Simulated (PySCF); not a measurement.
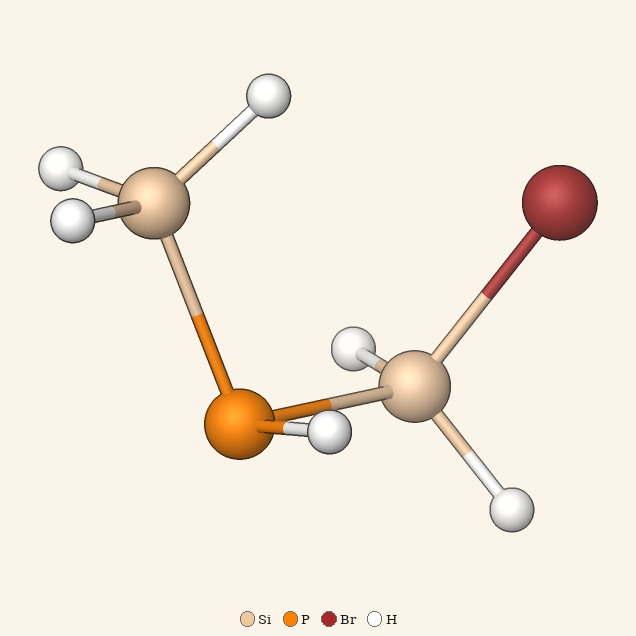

Ball-and-stick drawing of a structure. Every bond is drawn as one stick, whatever its order.

Computed geometry: GFN2-xTB optimisation. No frequency run is at hand to confirm it as a minimum.

**Count the atoms of each element.**

BrH6PSi2, 10 atoms: 1 bromine, 6 hydrogen, 1 phosphorus and 2 silicon.

**How many sets of symmetry-equivalent atoms are there?**

10: 1 Si, 1 P, 1 Si, 1 Br, 1 H, 1 H, 1 H, 1 H, 1 H, 1 H.

**Name some functional groups or characteristic bonds that it holds.**

Among them: Si–H bond.

**Count the bonded pairs by element.**

5 Si–H, 2 P–Si, 1 Br–Si, 1 P–H.

More results for the same structure follow; atom numbers are the same in all pictures, views and colours differ.

## Geometry

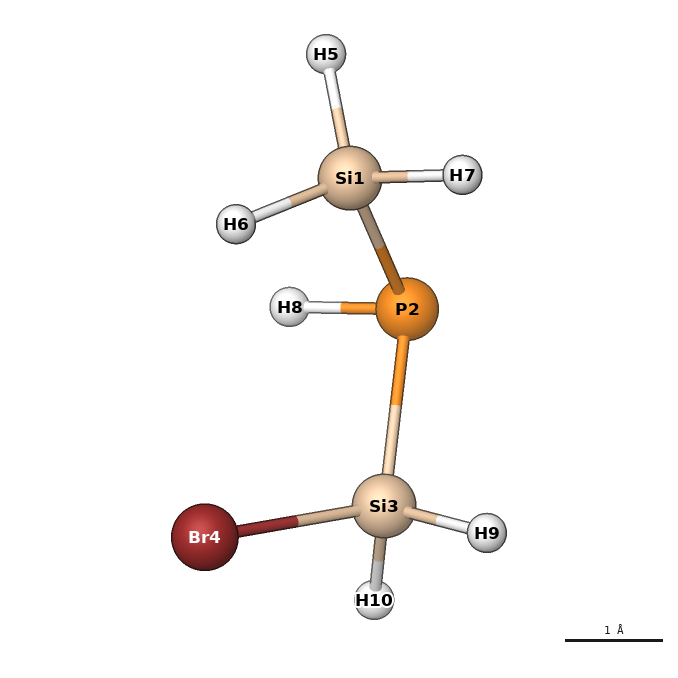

The atoms are numbered. No frequency run is at hand to confirm it as a minimum.

List the bonds and their lengths.

| bond | length (Å) | order |
| --- | --- | --- |
| Si1–P2 | 2.241 | single |
| Si1–H5 | 1.460 | single |
| Si1–H6 | 1.463 | single |
| Si1–H7 | 1.462 | single |
| P2–Si3 | 2.220 | single |
| P2–H8 | 1.378 | single |
| Si3–Br4 | 2.221 | single |
| Si3–H9 | 1.456 | single |
| Si3–H10 | 1.457 | single |

## Electronic properties

No frequency run is at hand to confirm it as a minimum. Properties computed with PBE0/pcSseg-1, gas phase (PySCF 2.14.0).

**What is the HOMO energy (Kohn–Sham orbital)?**

−7.48 eV.

**What is the LUMO energy (Kohn–Sham orbital)?**

−0.51 eV.

**What is the dipole moment?**

0.80 D.

## NMR shielding

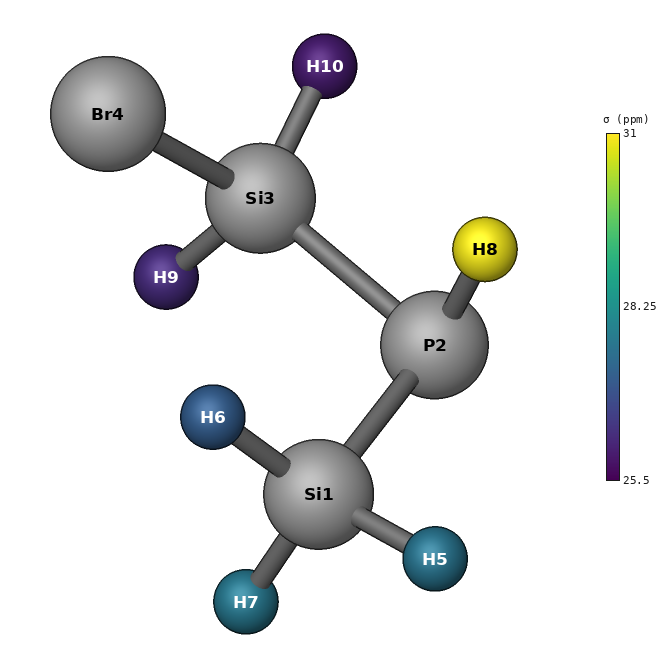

Atoms are coloured by their isotropic NMR shieldings (H only, the others grey). No frequency run is at hand to confirm it as a minimum. Properties computed with GIAO PBE0/pcSseg-1 NMR shielding, non-relativistic, gas phase (PySCF 2.14.0).

**Which H atom is the most shielded (lowest chemical shift)?**

H8 (30.88 ppm).

**Which H atom is the least shielded (highest chemical shift)?**

H10 (25.93 ppm).

**How wide is the range of H shifts?**

4.95 ppm.

Give the isotropic NMR shieldings of the H atoms atom by atom.

| atom | σ (ppm) |
| --- | --- |
| H5 | 27.61 |
| H6 | 27.13 |
| H7 | 27.71 |
| H8 | 30.88 |
| H9 | 26.19 |
| H10 | 25.93 |

## Charges

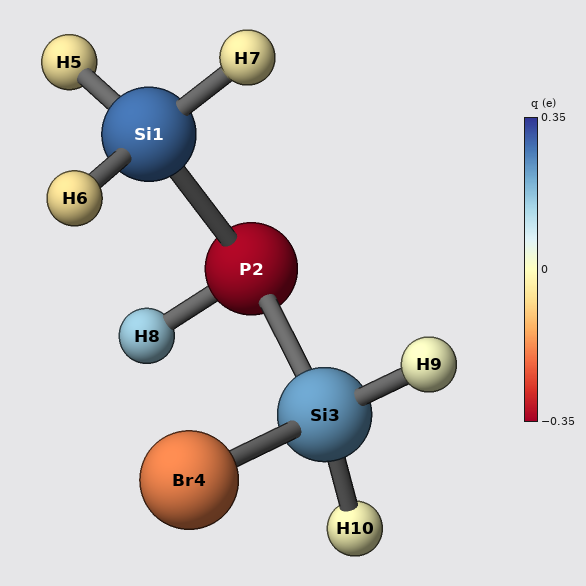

Atoms are coloured by their ESP-fitted charges. No frequency run is at hand to confirm it as a minimum. Properties computed with PBE0/pcSseg-1, gas phase (PySCF 2.14.0).

Give the ESP-fitted charges atom by atom.

| atom | value (e) |
| --- | --- |
| Si1 | 0.28 |
| P2 | −0.34 |
| Si3 | 0.22 |
| Br4 | −0.18 |
| H5 | −0.04 |
| H6 | −0.06 |
| H7 | −0.03 |
| H8 | 0.15 |
| H9 | 0.01 |
| H10 | −0.01 |

The geometry is semi-empirical. Around Br, P, Si such bond lengths and angles can be off by a tenth of an ångström or more and by several degrees, and values that hang on the shape move with them.

Cost: the PBE0/pcSseg-1 NMR shielding run behind this (10 atoms in its input) needed 12 s of wall time on one thread (processor not recorded).
